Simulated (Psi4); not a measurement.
# quartet NO2 at 6 levels

Aim: a comparison of 6 runs (U-revPBE/cc-pVTZ, UB3LYP/cc-pVTZ, UBHLYP/cc-pVTZ, UBLYP/cc-pVTZ, USVWN5/cc-pVTZ, UTPSS/cc-pVTZ) of quartet NO2. 

The calculation is run with Psi4 1.11.

2 further runs of the same task are left out: 2 set aside as unsound or not needed.

**1. Starting point**

NO2: 3 atoms, total charge 0, spin state quartet. As SMILES of the parent species, `[O]N=O`. The coordinates come from a PBE0-D4/def2-TZVP relaxation. That shape belongs to the parent species and isn't relaxed for this state.

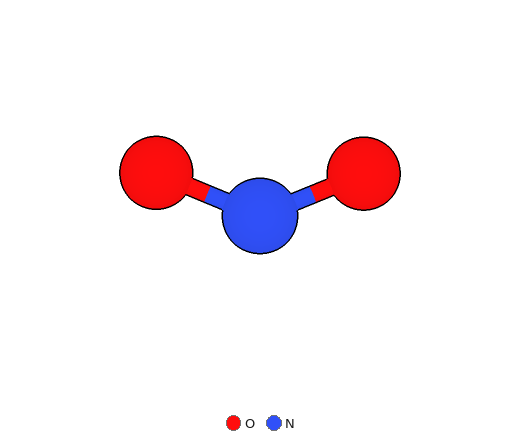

Viewed from a chosen angle; oxygen red, nitrogen blue.

**2. Energy and gradient at U-revPBE/cc-pVTZ (run 1)**

Contents of input.json:

```json
{
 "schema_name": "qcschema_input",
 "schema_version": 1,
 "molecule": {
  "schema_name": "qcschema_molecule",
  "schema_version": 2,
  "symbols": ["O", "N", "O"],
  "geometry": [0.39638895, -2.04504271, 0.00117163, -0.50166559, -0.0172154, -0.27569214, 0.10523885, 2.06225812, 0.27452051],
  "molecular_charge": 0,
  "molecular_multiplicity": 4,
  "fix_symmetry": "c1"
 },
 "driver": "gradient",
 "model": {
  "method": "revpbe",
  "basis": "cc-pVTZ"
 },
 "keywords": {
  "reference": "uks",
  "puream": true,
  "e_convergence": 1e-09,
  "d_convergence": 1e-08,
  "scf_type": "pk",
  "dft_radial_points": 99,
  "dft_spherical_points": 590,
  "maxiter": 100,
  "scf_properties": ["MULLIKEN_CHARGES", "QUADRUPOLE", "LOWDIN_CHARGES"]
 }
}
```

The run is started by

```bash
$ psi4 --qcschema input.json -n 1 --memory 2200MB
```

stdout:

```text
[...]
  Running in c1 symmetry.
[...]
  Nuclear repulsion =   65.620562330016966
[...]
  Multiplicity = 4
[...]
  Nalpha       = 13
  Nbeta        = 10
[...]
    Number of basis functions: 90
[...]
   @UKS iter   1:  -204.88176031248182    1.17769e-01   4.53368e-03 DIIS/ADIIS
[...]
   @UKS iter  11:  -204.94036131238255   -1.79057e-12   6.69780e-09 DIIS
[...]
   @S^2 Observed:                3.755536205E+00
[...]
    Orbital Energies [Eh]
    ---------------------
    Alpha Occupied:
       1A    -18.889756     2A    -18.889750     3A    -14.134807
       4A     -1.202837     5A     -1.071090     6A     -0.613399
       7A     -0.535522     8A     -0.522674     9A     -0.514282
      10A     -0.383029    11A     -0.353009    12A     -0.233883
      13A     -0.114458
    Alpha Virtual:
      14A      0.154651    15A      0.266239    16A      0.351331
      17A      0.382240    18A      0.384759    19A      0.449392
      20A      0.491452    21A      0.532584    22A      0.549652
      23A      0.576855    24A      0.602926    25A      0.609511
[...]
  @UKS Final Energy:  -204.94036131238255
   => Energetics <=
    Nuclear Repulsion Energy =             65.6205623300169663
    One-Electron Energy =                -410.0920184971341769
    Two-Electron Energy =                 163.5390546559350469
    DFT Exchange-Correlation Energy =     -24.0079598012004034
    Empirical Dispersion Energy =           0.0000000000000000
    VV10 Nonlocal Energy =                  0.0000000000000000
    Total Energy =                       -204.9403613123825494
[...]
 Multipole Moments:
 ------------------------------------------------------------------------------------
     Multipole            Electronic (a.u.)      Nuclear  (a.u.)        Total (a.u.)
 ------------------------------------------------------------------------------------
 L = 1.  Multiply by 2.5417464519 to convert [e a0] to [Debye]
 Dipole X            :         -0.0367172            0.0022473           -0.0344699
 Dipole Y            :         -0.0011067            0.0000679           -0.0010388
 Dipole Z            :          0.0000000            0.0000000            0.0000000
 Magnitude           :                                                    0.0344855
 L = 2.  Multiply by 1.3450342976 to convert [e a0^2] to [Debye ang]
 Quadrupole XX       :        -14.7470115            3.6520671          -11.0949445
 Quadrupole XY       :          1.9837304           -1.9466938            0.0370365
[...]
  Mulliken Charges: (a.u.)
   Center  Symbol    Alpha    Beta     Spin     Total
       1     O     4.49800  3.54792  0.95008 -0.04593
       2     N     4.00399  2.90416  1.09983  0.09185
       3     O     4.49801  3.54792  0.95009 -0.04593
   Total alpha = 13.00000, Total beta = 10.00000, Total charge =  0.00000
  Lowdin Charges: (a.u.)
   Center  Symbol    Alpha    Beta     Spin     Total
       1     O     4.39383  3.44023  0.95360  0.16593
       2     N     4.21233  3.11953  1.09280 -0.33187
       3     O     4.39384  3.44023  0.95360  0.16593
[...]
  -Total Gradient:
     Atom            X                  Y                   Z
    ------   -----------------  -----------------  -----------------
       1       -0.103034179845     0.144806434453     0.000000000000
       2        0.197140996418     0.005947859503    -0.000000000000
       3       -0.094106253297    -0.150754276840    -0.000000000000
[...]
```

The result, in JSON:

```text
{
 "driver": "gradient",
 "model": {
  "method": "revpbe",
  "basis": "cc-pVTZ"
 },
 "success": true,
 "return_result": [-0.1030341798448062, 0.1448064344529963, 3.464332404858678e-14, 0.19714099641755645, 0.0059478595029711576, -9.386010537857618e-15, -0.09410625329664099, -0.15075427683975817, -6.845344295193099e-14],
 "properties": {
  "calcinfo_nbasis": 90,
  "calcinfo_nmo": 90,
  "calcinfo_nalpha": 13,
  "calcinfo_nbeta": 10,
  "calcinfo_natom": 3,
  "nuclear_repulsion_energy": 65.62056233001697,
  "return_energy": -204.94036131238255,
  "return_gradient": [-0.1030341798448062, 0.1448064344529963, 3.464332404858678e-14, 0.19714099641755645, 0.0059478595029711576, -9.386010537857618e-15, -0.09410625329664099, -0.15075427683975817, -6.845344295193099e-14],
  "scf_one_electron_energy": -410.0920184971342,
  "scf_two_electron_energy": 163.53905465593505,
  "scf_xc_energy": -24.007959801200403,
  "scf_dipole_moment": [-0.03446988926283567, -0.0010387775125766108, 3.815910617561931e-15],
  "scf_total_energy": -204.94036131238255,
  "scf_total_gradient": [-0.1030341798448062, 0.1448064344529963, 3.464332404858678e-14, 0.19714099641755645, 0.0059478595029711576, -9.386010537857618e-15, -0.09410625329664099, -0.15075427683975817, -6.845344295193099e-14],
  "scf_iterations": 11
 }
}
```

It took 17 s on 1 thread of AMD EPYC 9R45 (Zen 5), shared host; peak memory 0.74 GiB.

**3. Energy and forces at UB3LYP/cc-pVTZ (run 2)**

Contents of job.py:

```python
import psi4

psi4.set_memory(2200000000)
psi4.set_num_threads(1)
psi4.set_output_file('run.log', False)

m = psi4.geometry("""
0 4
O      0.209760    -1.082190     0.000620
N     -0.265470    -0.009110    -0.145890
O      0.055690     1.091300     0.145270
symmetry c1
no_reorient
no_com
""")

psi4.set_options({
    'basis': 'cc-pVTZ',
    'reference': 'uks',
    'puream': True,
    'e_convergence': 1e-09,
    'd_convergence': 1e-08,
    'scf_type': 'pk',
    'dft_radial_points': 99,
    'dft_spherical_points': 590,
    'maxiter': 100,
})

e_tot, wfn = psi4.gradient("b3lyp", molecule=m, return_wfn=True)
psi4.oeprop(wfn, "WIBERG_LOWDIN_INDICES", "MULLIKEN_CHARGES", "DIPOLE", title="B3LYP")
print('gradient / Eh bohr^-1')
print(e_tot.np.round(6))
print(f'energy = {wfn.energy():.10f} Eh')
```

The run is started by

```bash
$ python job.py
```

run.log:

```text
[...]
  Running in c1 symmetry.
[...]
  Nuclear repulsion =   65.620562169471697
[...]
  Multiplicity = 4
[...]
  Nalpha       = 13
  Nbeta        = 10
[...]
    Number of basis functions: 90
[...]
   @UKS iter   1:  -204.94813355992258    9.27211e-03   3.85775e-03 DIIS/ADIIS
[...]
   @UKS iter  12:  -204.99018962929222   -1.36424e-12   3.99674e-09 DIIS
[...]
   @S^2 Observed:                3.760043315E+00
[...]
    Orbital Energies [Eh]
    ---------------------
    Alpha Occupied:
       1A    -19.268613     2A    -19.268611     3A    -14.468767
       4A     -1.308151     5A     -1.171133     6A     -0.696809
       7A     -0.608923     8A     -0.594683     9A     -0.592335
      10A     -0.453028    11A     -0.428164    12A     -0.296809
      13A     -0.179387
    Alpha Virtual:
      14A      0.185626    15A      0.284076    16A      0.379725
      17A      0.402824    18A      0.405693    19A      0.482040
      20A      0.516495    21A      0.571145    22A      0.571272
      23A      0.601066    24A      0.626806    25A      0.633647
[...]
  @UKS Final Energy:  -204.99018962929222
   => Energetics <=
    Nuclear Repulsion Energy =             65.6205621694716967
    One-Electron Energy =                -410.1022400863694202
    Two-Electron Energy =                 158.9457289150931274
    DFT Exchange-Correlation Energy =     -19.4542406274875788
    Empirical Dispersion Energy =           0.0000000000000000
    VV10 Nonlocal Energy =                  0.0000000000000000
    Total Energy =                       -204.9901896292922174
[...]
  -Total Gradient:
     Atom            X                  Y                   Z
    ------   -----------------  -----------------  -----------------
       1       -0.090609331841     0.127132434161    -0.036087644847
       2        0.162797763169     0.005581025060     0.089467740508
       3       -0.072187787087    -0.132713437183    -0.053379741615
[...]
 Multipole Moments:
 ------------------------------------------------------------------------------------
     Multipole            Electronic (a.u.)      Nuclear  (a.u.)        Total (a.u.)
 ------------------------------------------------------------------------------------
 L = 1.  Multiply by 2.5417464519 to convert [e a0] to [Debye]
 Dipole X            :         -0.5290410            0.5013632           -0.0276778
 Dipole Y            :         -0.0181621            0.0172154           -0.0009467
 Dipole Z            :         -0.2909026            0.2756921           -0.0152105
 Magnitude           :                                                    0.0315961
[...]
  Mulliken Charges: (a.u.)
   Center  Symbol    Alpha    Beta     Spin     Total
       1     O     4.50467  3.54674  0.95793 -0.05141
       2     N     3.99065  2.90652  1.08413  0.10282
       3     O     4.50468  3.54674  0.95794 -0.05141
   Total alpha = 13.00000, Total beta = 10.00000, Total charge =  0.00000
  Wiberg Bond Indices using Orthogonal Lowdin Orbitals:
  Total Bond Index:
  Irrep: 1 Size: 3 x 3
[...]
```

On the terminal:

```text
gradient / Eh bohr^-1
[[-0.090609  0.127132 -0.036088]
 [ 0.162798  0.005581  0.089468]
 [-0.072188 -0.132713 -0.05338 ]]
energy = -204.9901896293 Eh
```

Wall time 17 s (1 thread of AMD EPYC 9R45 (Zen 5), shared host); peak memory 0.74 GiB.

Runs 3 to 5 aren't shown in full; the table further down has their settings and results.

**4. The energy at UTPSS/cc-pVTZ (run 6)**

Contents of no2.dat:

```
memory 2.2 GB

molecule {
  0 4
  O
  N 1 1.182713
  O 2 1.182717 1 134.7938
  symmetry c1
}

set basis cc-pVTZ
set reference uks
set puream true
set e_convergence 1e-09
set d_convergence 1e-08
set scf_type pk
set dft_radial_points 99
set dft_spherical_points 590
set maxiter 100

E, wfn = energy("tpss", return_wfn=True)
oeprop(wfn, "LOWDIN_CHARGES", "MAYER_INDICES", "QUADRUPOLE", title="TPSS")
```

The run is started by

```bash
$ psi4 -i no2.dat -o no2.out -n 1
```

no2.out:

```text
[...]
  Running in c1 symmetry.
[...]
  Nuclear repulsion =   65.620561215286727
[...]
  Multiplicity = 4
[...]
  Nalpha       = 13
  Nbeta        = 10
[...]
    Number of basis functions: 90
[...]
   @UKS iter   1:  -204.96300803203249    9.15952e-02   4.53489e-03 DIIS/ADIIS
[...]
   @UKS iter  12:  -205.02034173520224    1.70530e-13   1.50726e-09 DIIS
[...]
   @S^2 Observed:                3.757013533E+00
[...]
    Orbital Energies [Eh]
    ---------------------
    Alpha Occupied:
       1A    -19.015353     2A    -19.015349     3A    -14.244680
       4A     -1.221439     5A     -1.088112     6A     -0.630374
       7A     -0.546579     8A     -0.530498     9A     -0.526442
      10A     -0.393080    11A     -0.362556    12A     -0.243469
      13A     -0.123907
    Alpha Virtual:
      14A      0.157484    15A      0.272899    16A      0.358212
      17A      0.390993    18A      0.392689    19A      0.458990
      20A      0.501700    21A      0.543729    22A      0.559347
      23A      0.586467    24A      0.612768    25A      0.619483
[...]
  @UKS Final Energy:  -205.02034173520224
   => Energetics <=
    Nuclear Repulsion Energy =             65.6205612152867275
    One-Electron Energy =                -410.1524439076642921
    Two-Electron Energy =                 163.6193529338969199
    DFT Exchange-Correlation Energy =     -24.1078119767215995
    Empirical Dispersion Energy =           0.0000000000000000
    VV10 Nonlocal Energy =                  0.0000000000000000
    Total Energy =                       -205.0203417352022370
[...]
 Multipole Moments:
 ------------------------------------------------------------------------------------
     Multipole            Electronic (a.u.)      Nuclear  (a.u.)        Total (a.u.)
 ------------------------------------------------------------------------------------
 L = 1.  Multiply by 2.5417464519 to convert [e a0] to [Debye]
 Dipole X            :         -0.0325239            0.0020756           -0.0304482
 Dipole Y            :         -0.0135428            0.0008641           -0.0126786
 Dipole Z            :          0.0000000            0.0000000            0.0000000
 Magnitude           :                                                    0.0329824
 L = 2.  Multiply by 1.3450342976 to convert [e a0^2] to [Debye ang]
 Quadrupole XX       :        -24.3815244           13.1249467          -11.2565777
 Quadrupole XY       :         23.3396663          -22.8948007            0.4448656
[...]
```

Run time: 28 s. Hardware: 1 thread of AMD EPYC 9R45 (Zen 5), shared host; peak memory 1.3 GiB.

**5. Overview of the runs**

```tsv
run	level	task	energy (Eh)	dipole moment (D)	HOMO energy (eV)	⟨S²⟩	wall time
1	U-revPBE/cc-pVTZ	gradient	-204.940361	0.09	-3.11	3.756	17 s
2	UB3LYP/cc-pVTZ	gradient	-204.990190	0.08	-4.88	3.760	17 s
3	UBHLYP/cc-pVTZ	energy	-204.892979	0.03	-7.09	3.770	12 s
4	UBLYP/cc-pVTZ	gradient	-204.973694	0.10	-3.15	3.756	16 s
5	USVWN5/cc-pVTZ	gradient	-203.504141	0.11	-3.36	3.754	13 s
6	UTPSS/cc-pVTZ	energy	-205.020342	0.08	-3.37	3.757	28 s
```

**6. What came out**

| quantity | value |
| --- | --- |
| run 6: total energy | -205.02034 Eh |
| run 6: dipole moment | 0.08 D |
| run 6: HOMO energy (highest over α and β) | -3.37 eV |
| run 6: ⟨S²⟩ | 3.757 |

In words: The dipole moment (its size) runs from 0.03 D (UBHLYP/cc-pVTZ) to 0.11 D (USVWN5/cc-pVTZ). Totals of different functionals can't be ranked against each other. All runs together took 1.7 min, the longest 28 s.
